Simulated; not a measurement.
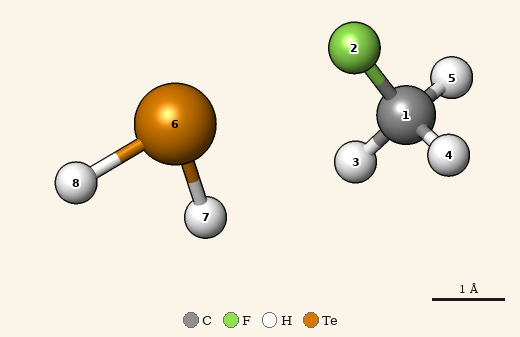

CH5FTe, before the relaxation. Style: ball-and-stick. Shown at a tilt.

The run prepares the start of a later molecular dynamics calculation, from a guessed geometry.

Computed with an electronic-structure code, RKS revPBE/def2-SVP.

Input
```yaml
crystal:
  periodic: [false, false, false]
  atoms:
    - { symbol: C, position_ang: [-0.0253, -0.1933, -1.5134] }
    - { symbol: F, position_ang: [-0.3314, 0.9888, -0.8928] }
    - { symbol: H, position_ang: [-0.3623, -1.0037, -0.869] }
    - { symbol: H, position_ang: [1.0556, -0.2284, -1.6433] }
    - { symbol: H, position_ang: [-0.5417, -0.2152, -2.4724] }
    - { symbol: Te, position_ang: [-0.0288, 0.8863, 2.0409] }
    - { symbol: H, position_ang: [0.1704, -0.717, 1.7131] }
    - { symbol: H, position_ang: [0.0635, 0.4824, 3.637] }
basis:
  gaussian: { orbitals: def2-SVP }
hamiltonian:
  xc: revpbe
relax:
  f_tol: 0.02
  max_steps: 40
scf:
  lower_state_search: "off"
```

Launched with:
```bash
dft run input.yaml --threads 1 --pin off --max-ram 2048MiB --backend cpu --events-out ev --progress --plain --runs-dir out
```

Question: What does the optimiser find from here?

Answer: The largest move after the best rigid fit is that of H3, 0.46 Å. Largest moves by element: H 0.46 Å, Te 0.38 Å, C 0.22 Å, F 0.17 Å. Near-neighbour distances that change, for instance: F2–Te6 2.951 → 3.308 Å, Te6–H8 1.649 → 1.685 Å, Te6–H7 1.649 → 1.681 Å, C1–H3 1.089 → 1.113 Å. Among the angles between lasting bonds that change: H7–Te6–H8 87.0° → 89.6°, F2–C1–H3 107.8° → 109.9°. The energy falls by 13.0 kJ/mol in 10 accepted moves (12 points after the start). Largest force component: 1 eV/Å at the start, 0.019 eV/Å at the end. The line search rejected the trial steps at points 3, 11 of the run, counted from 0. The forces were under the threshold at step 7 (counted from 0), but the run went on from there. The run took 8.7 s on 1 thread of Intel(R) Xeon(R) 6975P-C (Granite Rapids) (shared host), peak memory 0.14 GiB.

Step by step:

| step | E − E(0), kJ/mol | largest force component, eV/Å | note |
| --- | --- | --- | --- |
| 0 | 0.00 | 1.0321 |  |
| 1 | -10.15 | 0.2784 |  |
| 2 | -12.19 | 0.1528 |  |
| 3 | -11.79 | 0.3331 | rejected |
| 4 | -12.64 | 0.0204 |  |
| 5 | -12.81 | 0.1055 |  |
| 6 | -12.91 | 0.0200 |  |
| 7 | -12.92 | 0.0141 |  |
| 8 | -12.93 | 0.0113 |  |
| 9 | -12.94 | 0.0140 |  |
| 10 | -12.96 | 0.0420 |  |
| 11 | -12.94 | 0.0669 | rejected |
| 12 | -12.99 | 0.0191 |  |

Final geometry:

```xyz
8

C    -0.0254   -0.2290   -1.7278
F    -0.3608    0.8179   -0.8772
H    -0.3566   -1.1959   -1.2881
H     1.0761   -0.2548   -1.8794
H    -0.5265   -0.0860   -2.7102
Te   -0.0473    0.9858    2.4114
H     0.0851   -0.6459    2.0300
H     0.1554    0.6079    4.0413
```

The end point in the same view:

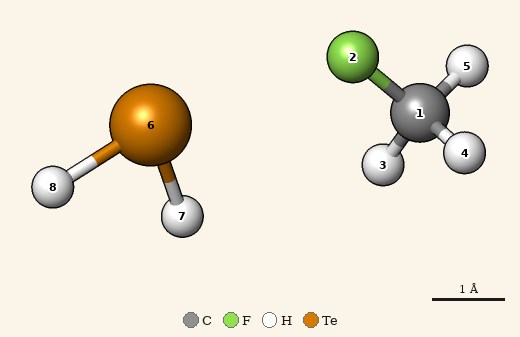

Limits of the set-up: the start holds two separate molecules, 2.7 Å apart at their closest, whose relative position is a soft coordinate and is computed without a dispersion correction.
